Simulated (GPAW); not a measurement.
# Collinear magnetic orders of Fe4 on W4 110 with GPAW, part 2 of 2

Wanted: the moments of Fe4 on W4 110 and the energy of each order that was tried.

GPAW 26.7.0; PBE; plane waves with GPAW's PAW setups, scalar-relativistic.

So far. Step 2 (Run 1 (ferro ++++)): After 53 cycles the largest moment stands at 2.75 μB.

## Step 3: Start 2: ferri +++-

An opposed order shows whether the pairs that it reverses prefer unlike signs.

order2.py reads:

```python
import json
import numpy as np
from ase import Atoms
from ase.parallel import paropen, parprint
from gpaw import GPAW

atoms = Atoms(['W', 'W', 'W', 'W', 'Fe', 'Fe', 'Fe', 'Fe'],
    cell=[[1.5825, -2.237993, 0.0],
         [1.5825, 2.237993, 0.0],
         [0.0, 0.0, 25.6625]],
    scaled_positions=[[0.0, 0.0, 0.233804],
         [0.5, 0.5, 0.321],
         [0.0, 0.0, 0.408196],
         [0.5, 0.5, 0.495393],
         [0.0, 0.0, 0.571449],
         [0.5, 0.5, 0.636364],
         [0.0, 0.0, 0.70128],
         [0.5, 0.5, 0.766196]],
    pbc=True,
    magmoms=[0.0, 0.0, 0.0, 0.0, 2.6, 2.6, 2.6, -2.6])
atoms.calc = GPAW(mode={'name': 'pw', 'ecut': 450},
    xc='PBE',
    kpts={'size': (18, 18, 1), 'gamma': True},
    occupations={'name': 'fermi-dirac', 'width': 0.05},
    convergence={'density': 1e-05, 'energy': 1e-05},
    maxiter=250,
    mixer={'name': 'pulay', 'beta': 0.03, 'nmaxold': 8, 'weight': 100},
    symmetry={'tolerance': 1e-4},
    txt='order2.txt')
e = atoms.get_potential_energy(force_consistent=True)
res = {'free_energy': e, 'energy_sigma0': atoms.get_potential_energy(), 'fermi_energy': atoms.calc.get_fermi_level()}
res['moments'] = atoms.get_magnetic_moments().tolist()
res['total'] = atoms.get_magnetic_moment()
parprint('site moments (muB):', np.round(res['moments'], 3))
parprint(f"total moment: {res['total']:.3f} muB")
parprint(f'free energy: {e:.6f} eV')
atoms.calc.write('order2.gpw')
with paropen('results.json', 'w') as f:
    json.dump(res, f)
```

On the command line:

```sh
> OMP_NUM_THREADS=1 mpirun -n 4 gpaw python order2.py > order2.log
```

Numbers of over 12 decimals in the logs are rounded to 6 here.

The program printed:

```text
site moments (muB): [ 2.000e-03  1.000e-03 -3.000e-03 -8.800e-02  2.127e+00  2.457e+00
  2.078e+00 -2.524e+00]
total moment: 3.906 muB
free energy: -78.398219 eV

--- order2.txt ---
Input parameters:
  mode=PW(ecut=450),
  convergence={'density': 1e-05, 'energy': 1e-05},
  kpts=MonkhorstPack(size=(18, 18, 1), gamma=True),
  maxiter=250,
  mixer=Pulay(name='pulay', nmaxold=8, beta=0.03, weight=100, sigma=0.015, g_ss=None),
  occupations=Occupations(name='fermi-dirac', width=0.05),
  symmetry=Symmetry(tolerance=0.0001),
  xc=XC(name='PBE')

Diagonalizing LCAO Hamiltonian
Converting LCAO to pw mode

           Fe

       Fe

           Fe

       Fe

           W

       W

           W

       W

Atoms  # Å, Bohr magnetons
|   | symbol |        x |        y |         z |    initial magnetic moments |
|---|--------|----------|----------|-----------|-----------------------------|
| 0 |      W | 0.000000 | 0.000000 |  5.999995 | ( 0.0000,  0.0000,  0.0000) |
| 1 |      W | 1.582500 | 0.000000 |  8.237663 | ( 0.0000,  0.0000,  0.0000) |
| 2 |      W | 0.000000 | 0.000000 | 10.475330 | ( 0.0000,  0.0000,  0.0000) |
| 3 |      W | 1.582500 | 0.000000 | 12.713023 | ( 0.0000,  0.0000,  0.0000) |
| 4 |     Fe | 0.000000 | 0.000000 | 14.664810 | ( 0.0000,  0.0000,  2.6000) |
| 5 |     Fe | 1.582500 | 0.000000 | 16.330691 | ( 0.0000,  0.0000,  2.6000) |
| 6 |     Fe | 0.000000 | 0.000000 | 17.996598 | ( 0.0000,  0.0000,  2.6000) |
| 7 |     Fe | 1.582500 | 0.000000 | 19.662505 | ( 0.0000,  0.0000, -2.6000) |

Unit cell  # Å
| periodic |        x |         y |         z |   lengths |     angles |
|----------|----------|-----------|-----------|-----------|------------|
|      yes | 1.582500 | -2.237993 |  0.000000 |  2.740970 |  90.000000 |
|      yes | 1.582500 |  2.237993 |  0.000000 |  2.740970 |  90.000000 |
|      yes | 0.000000 |  0.000000 | 25.662500 | 25.662500 | 109.471222 |

Number of symmetries: 4

BZ-sampling:
  Number of BZ points: 324
  Number of IBZ points: 91

  Monkhorst-Pack size: [18, 18, 1]
  Monkhorst-Pack shift: [0.027778, 0.027778, 0.0]

Plane wave coefficients: 3996
Cutoff: 450.000000 eV

Spin-components: 2 (collinear spins)
Bands:           60
Projectors:      48
Spin-degeneracy: 1
Datatype:        complex128

Parallelization:
  kpt:    4
  domain: 1
  band:   1

Density:
  Valence electrons: 88.0
  Components: 2
  Grid points: [ 14  14 126]
  Charge: 0.0  # |e|

Potential:
  Grid points: [ 14  14 126]

[... setups left out ...]
Reference energy: -1893564.505020  # eV

eigensolver:
  PPCG
  Converge bands: occupied
  niter=2

density mixing:
  Pulay-Mixer
  Linear mixing parameters: 0.03
  Old densities: 8
  Fourier metric: weight=100, sigma=0.015

occupation numbers:
  Fermi-Dirac:
    width: 0.0500  # eV

poisson solver:
  ecut: 3600.000000  # eV

xc functional:
  name: PBE with 2 nearest neighbor stencil

convergence criteria:
- Maximum integral of absolute [dens]ity change: 1e-05 electrons / valence electron
- Maximum [total energy] change in last 3 cyles: 1e-05 eV / valence electron
- Maximum integral of absolute [eigenst]ate change: 4e-08 eV^2 / valence electron
maximum number of iterations: 250

SCF iterations
|iter     |      energy | eigst |  dens |  magmom |
|---------|-------------|-------|-------|---------|
|iter:   1|       0s |  -87.121642 | +0.23 |       |  +5.2074|
|iter:   2|      19s | -210.875821 | +0.95 | -0.73 |  +5.1182|
|iter:   3|      37s |  -83.454486 | -0.36 | -0.32 |  +5.1070|
|iter:   4|      55s |  -79.666823 | -1.33 | -0.90 |  +5.0996|
|iter:   5|      74s |  -79.494850 | -2.54 | -1.12 |  +5.0934|
|iter:   6|      92s |  -79.178495 | -2.73 | -1.13 |  +5.0708|
|iter:   7|     110s |  -78.608868 | -1.86 | -1.16 |  +4.9836|
|iter:   8|     129s |  -78.292231 | -1.44 | -1.23 |  +4.7873|
|iter:   9|     147s |  -78.297550 | -2.74 | -1.40 |  +4.7627|
|iter:  10|     165s |  -78.215144 | -2.34 | -1.41 |  +4.6449|
[... 38 iterations left out ...]
|iter:  49|     830s |  -78.368764c| -7.56c| -4.46 |  +3.9076|
|iter:  50|     838s |  -78.368761c| -7.75c| -4.54 |  +3.9073|
|iter:  51|     847s |  -78.368760c| -8.07c| -4.61 |  +3.9071|
|iter:  52|     855s |  -78.368759c| -8.20c| -4.65 |  +3.9069|
|iter:  53|     863s |  -78.368758c| -8.27c| -4.70 |  +3.9066|
|iter:  54|     872s |  -78.368757c| -8.26c| -4.77 |  +3.9063|
|iter:  55|     880s |  -78.368755c| -8.34c| -4.84 |  +3.9059|
|iter:  56|     889s |  -78.368753c| -8.28c| -4.91 |  +3.9057|
|iter:  57|     897s |  -78.368753c| -8.51c| -4.99 |  +3.9057|
|iter:  58|     905s |  -78.368753c| -9.00c| -5.01c|  +3.9057|

Converged in 58 steps
Energy contributions relative to reference atoms: (reference = -1893564.505020)

Energy contributions:
  Kinetic:          51.602672
  Coulomb:         -53.328277
  Zero:              0.547235
  External:          0.000000
  Xc:              -77.160917
  Entropy:          -0.058932
  Spinorbit:         0.000000
  ----------------------------
  Free energy:     -78.398219
  Extrapolated:    -78.368753

dipole moment: (-39.117283, -0.000000, 0.058790)  # |e|*Ang

Total magnetic moment: (0.000000, 0.000000, 3.905713)

Local magnetic moments
|        x |        y |         z |
|----------|----------|-----------|
| 0.000000 | 0.000000 |  0.002036 |  # W    0
| 0.000000 | 0.000000 |  0.000873 |  # W    1
| 0.000000 | 0.000000 | -0.002949 |  # W    2
| 0.000000 | 0.000000 | -0.088285 |  # W    3
| 0.000000 | 0.000000 |  2.126778 |  # Fe   4
| 0.000000 | 0.000000 |  2.456746 |  # Fe   5
| 0.000000 | 0.000000 |  2.077603 |  # Fe   6
| 0.000000 | 0.000000 | -2.523841 |  # Fe   7

Fermi level: 5.943
Eigenvalues  # (at kpt = [-0.000, -0.000, 0.000])
| band index |      eig [eV] | occ [0-1] |      eig [eV] | occ [0-1] |
|------------|---------------|-----------|---------------|-----------|
|          0 |       -68.031 |     1.000 |       -68.031 |     1.000 |
|        ... |               |           |               |           |
|         38 |         4.573 |     1.000 |         5.226 |     1.000 |
|         39 |         4.584 |     1.000 |         5.288 |     1.000 |
|         40 |         4.637 |     1.000 |         5.389 |     1.000 |
|         41 |         4.714 |     1.000 |         5.820 |     0.922 |
|         42 |         4.753 |     1.000 |         5.829 |     0.908 |
|         43 |         5.138 |     1.000 |         6.205 |     0.005 |
|         44 |         5.213 |     1.000 |         6.336 |     0.000 |
|         45 |         5.391 |     1.000 |         6.598 |     0.000 |
|         46 |         5.586 |     0.999 |         6.602 |     0.000 |
|         47 |         5.939 |     0.520 |         6.738 |     0.000 |
|         48 |         6.187 |     0.008 |         6.831 |     0.000 |
|         49 |         6.531 |     0.000 |         6.977 |     0.000 |
|         50 |         6.921 |     0.000 |         6.999 |     0.000 |
|         51 |         6.957 |     0.000 |         7.240 |     0.000 |
|         52 |         7.094 |     0.000 |         7.688 |     0.000 |
|        ... |               |           |               |           |
|         59 |         8.849 |     0.000 |         8.777 |     0.000 |

No gap
No difference between direct/indirect transitions
```

Wall time 16 min (4 MPI ranks of Arm Neoverse V1, shared host); peak memory 1.6 GiB; 62 min of CPU time.

Spin moment in the augmentation sphere by atom:

| atom | spin moment in the augmentation sphere (μB) |
| --- | --- |
| W1 | 0.00 |
| W2 | 0.00 |
| W3 | 0.00 |
| W4 | -0.09 |
| Fe5 | 2.13 |
| Fe6 | 2.46 |
| Fe7 | 2.08 |
| Fe8 | -2.52 |

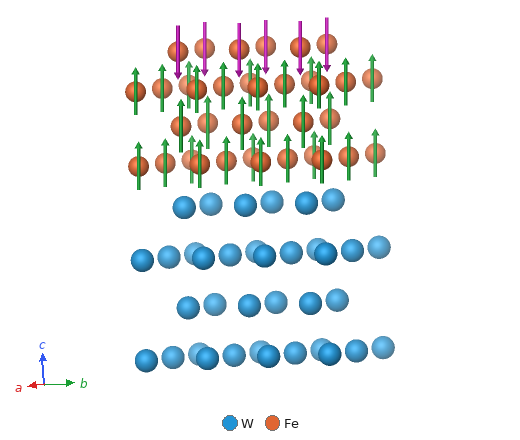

Spin moment in the augmentation sphere as arrows, the longest 2.52 μB. Up and down stand for the sign. Arrows give size and sign along the axis of quantisation, drawn up and down the page. The two directions have two colours. 2×3×1 cells are drawn. Some periodic images of atoms are drawn too.

Read from the output:

* magnetization: 3.906 μB
* final state: ferrimagnetic

It lies 105 meV a seeded atom over the first start, and its largest moment is 2.52 μB against 2.75 μB.

## Step 4: Run 3 (no spin polarisation)

A run without seeds gives the energy of the state without moments.

nospin.py is the script of step 3 with these lines changed:

```diff
@@ -18,4 +18,3 @@
          [0.5, 0.5, 0.766196]],
-    pbc=True,
-    magmoms=[0.0, 0.0, 0.0, 0.0, 2.6, 2.6, 2.6, -2.6])
+    pbc=True)
 atoms.calc = GPAW(mode={'name': 'pw', 'ecut': 450},
@@ -28,11 +27,7 @@
     symmetry={'tolerance': 1e-4},
-    txt='order2.txt')
+    txt='nospin.txt')
 e = atoms.get_potential_energy(force_consistent=True)
 res = {'free_energy': e, 'energy_sigma0': atoms.get_potential_energy(), 'fermi_energy': atoms.calc.get_fermi_level()}
-res['moments'] = atoms.get_magnetic_moments().tolist()
-res['total'] = atoms.get_magnetic_moment()
-parprint('site moments (muB):', np.round(res['moments'], 3))
-parprint(f"total moment: {res['total']:.3f} muB")
 parprint(f'free energy: {e:.6f} eV')
-atoms.calc.write('order2.gpw')
+atoms.calc.write('nospin.gpw')
 with paropen('results.json', 'w') as f:
```

On the command line:

```sh
> OMP_NUM_THREADS=1 mpirun -n 4 gpaw python nospin.py > nospin.log
```

The program printed:

```text
free energy: -76.729861 eV

--- nospin.txt ---
Input parameters:
  mode=PW(ecut=450),
  convergence={'density': 1e-05, 'energy': 1e-05},
  kpts=MonkhorstPack(size=(18, 18, 1), gamma=True),
  maxiter=250,
  mixer=Pulay(name='pulay', nmaxold=8, beta=0.03, weight=100, sigma=0.015, g_ss=None),
  occupations=Occupations(name='fermi-dirac', width=0.05),
  symmetry=Symmetry(tolerance=0.0001),
  xc=XC(name='PBE')

[...]
|        ... |               |           |
|         39 |         5.102 |     2.000 |
|         40 |         5.184 |     2.000 |
|         41 |         5.294 |     2.000 |
|         42 |         5.404 |     1.999 |
[...]
|         52 |         6.817 |     0.000 |
|         53 |         7.311 |     0.000 |
|         54 |         7.533 |     0.000 |
|        ... |               |           |
|         56 |         8.093 |     0.000 |

No gap
No difference between direct/indirect transitions

[key lines of the parts left out:]
Free energy:     -76.729861
Converged in 45 steps
dipole moment: (-39.157341, 0.000000, 0.011391)  # |e|*Ang
Fermi level: 5.787
```

Run time: 6 min. Hardware: 4 MPI ranks; peak memory 1.2 GiB; 24 min of CPU time.

Read from the output:

```
final state : non-magnetic (no spin polarisation)
```

It lies 522 meV a seeded atom over the first start.

## Step 5: The states side by side

These are free energies at a smearing of 0.05 eV, so its entropy term is in the differences. They are divided by the number of seeded atoms, so that cells of unlike size compare.

Orders:

| start | final state | typed order kept | energy over the lowest (meV a seeded atom) | largest site moment (μB) | net moment (μB a primitive cell) | mesh matched | CPU time (s) |
| --- | --- | --- | --- | --- | --- | --- | --- |
| ferro ++++ | ferromagnetic | yes | 0 | 2.75 | 9.49 | yes | 3673 |
| ferri +++- | ferrimagnetic | yes | 104.9 | 2.524 | 3.906 | yes | 3736 |
| no spin polarisation | non-magnetic | - | 522 | 0 | 0 | yes | 1436 |

## Step 6: Outcome

| Property | Result |
| --- | --- |
| lowest state found | ferromagnetic (typed ferro ++++) |
| largest site moment | 2.75 μB |
| next state | ferrimagnetic, 105 meV a seeded atom higher |
| energy gained by spin polarisation | 522 meV a seeded atom |

In words: The lowest state found is ferromagnetic, reached from the start ferro ++++, with moments up to 2.75 μB. The next state costs 105 meV a seeded atom. This is the lowest of 3 finished starts, no proof of the ground state.

[Logs and program files are shortened in this print: banners, set-up blocks, solver, clock and traceback lines can be left out without a mark of their own.]

[Logs are printed without paths, hosts, clocks, repeated set-up lines and the standing remarks that a program may print on its own settings, such as how far it seeks lower states.]

[Hosts, paths, dates, database ids (printed as entryN), source tags and the programs' standing remarks are cut or masked in the printed files.]

[Where a cell is said to come from a database of computed structures, the database is the Materials Project.]
